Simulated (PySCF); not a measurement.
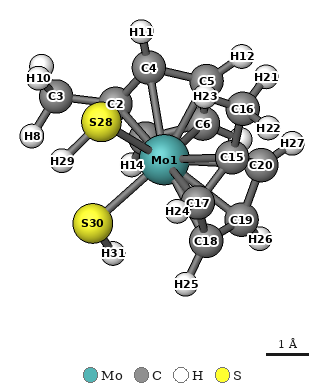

Starting structure of C12H16MoS2. A ball-and-stick model, seen from a free direction.

The start comes from GFN2-xTB. Its atoms were then displaced at random by about 0.03 Å.

Level of theory: PBE0-D3(BJ)/def2-SVP geometry optimisation, gas phase (PySCF 2.14.0, density-fitted response routines).

```xyz
31

Mo    0.2107   -0.3312   -0.1212
C     0.5274   -0.2666    2.0989
C     1.7819   -0.2658    2.8264
C    -0.1591    0.9098    1.8422
C    -1.5234    0.4571    1.3820
C    -1.5364   -0.9278    1.3955
C    -0.2460   -1.4016    1.8429
H     2.4907   -1.1046    2.5469
H     1.6536   -0.2878    3.9854
H     2.3964    0.6411    2.6596
H     0.0079    1.9120    2.0902
H    -2.3508    1.1171    1.2497
H    -2.4735   -1.5303    1.1725
H    -0.0615   -2.4091    2.0975
C    -0.7245    0.9123   -1.8641
C    -0.8714    2.4687   -1.9074
C     0.3821    0.2336   -2.4174
C     0.0251   -1.1566   -2.3540
C    -1.1998   -1.3382   -1.7440
C    -1.7558    0.0124   -1.4448
H    -1.7338    2.7595   -1.3178
H    -1.0588    2.6815   -2.9798
H     0.0718    2.9468   -1.6720
H     1.2051    0.6367   -2.9607
H     0.7009   -2.0051   -2.7834
H    -1.7843   -2.1913   -1.6564
H    -2.7102    0.1678   -1.1196
S     2.0176    1.4214   -0.1278
H     3.0880    0.6265   -0.3013
S     2.0595   -1.7489   -0.2393
H     1.4090   -2.9500   -0.1852
```

What does the optimiser find from here?

Answer. The atom that moves furthest after the best rigid fit is H22 (0.33 Å). By element the largest moves are H 0.33 Å, S 0.21 Å, C 0.14 Å, Mo 0.11 Å. Some distances before and after: Mo1–C20 2.395 → 2.242 Å, Mo1–S30 2.333 → 2.452 Å, C4–C5 1.509 → 1.408 Å, Mo1–C5 2.427 → 2.333 Å. Bond angles that change, for instance: Mo1–C4–H11 132.7° → 121.0°, Mo1–C17–H24 129.8° → 120.8°, H21–C16–H23 117.1° → 108.3°. After 19 geometry steps the energy has fallen by 39.8 kcal/mol.

History of the run:

```
step  E − E(0), kcal/mol
   0                0.00
   1              -32.28
   2              -36.53
   3              -38.23
   4              -38.97
   5              -39.23
   6              -39.39
   7              -39.53
   8              -39.63
   9              -39.66
  10              -39.68
  11              -39.69
  12              -39.69
  13              -39.70
  14              -39.71
  15              -39.73
  16              -39.74
  17              -39.76
  18              -39.77
  19              -39.78
```

Final geometry:

```xyz
31

Mo    0.1115   -0.2816   -0.1398
C     0.4936   -0.2041    2.1547
C     1.8276   -0.2000    2.8121
C    -0.2850    0.9450    1.7868
C    -1.5342    0.4907    1.3222
C    -1.5510   -0.9366    1.3916
C    -0.3146   -1.3581    1.9078
H     2.3741   -1.1208    2.5645
H     1.7080   -0.1338    3.9059
H     2.4199    0.6555    2.4596
H     0.0365    1.9811    1.8669
H    -2.3449    1.1259    0.9720
H    -2.3681   -1.5846    1.0784
H    -0.0008   -2.3869    2.0665
C    -0.7385    0.9656   -1.8423
C    -0.9109    2.4457   -1.8158
C     0.3674    0.2577   -2.4162
C     0.1144   -1.1265   -2.3747
C    -1.1408   -1.3377   -1.7546
C    -1.6821   -0.0452   -1.4648
H    -1.6246    2.7537   -1.0381
H    -1.2849    2.8206   -2.7829
H     0.0548    2.9303   -1.6091
H     1.2815    0.7175   -2.7799
H     0.8077   -1.8996   -2.6929
H    -1.6225   -2.3001   -1.5936
H    -2.6756    0.1407   -1.0638
S     2.0287    1.2501   -0.1746
H     3.0669    0.4022   -0.3871
S     1.9507   -1.9029   -0.1402
H     1.2739   -3.0747   -0.2251
```

After the run, drawn alike:

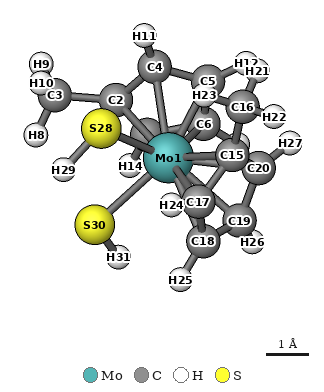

The PBE0-D3(BJ)/def2-SVP geometry optimisation behind this (31 atoms in its input) took 12 min of wall time on 2 threads of Intel Xeon 6975P-C, with a peak memory of 3.3 GiB. The host was shared, so the time is rough.
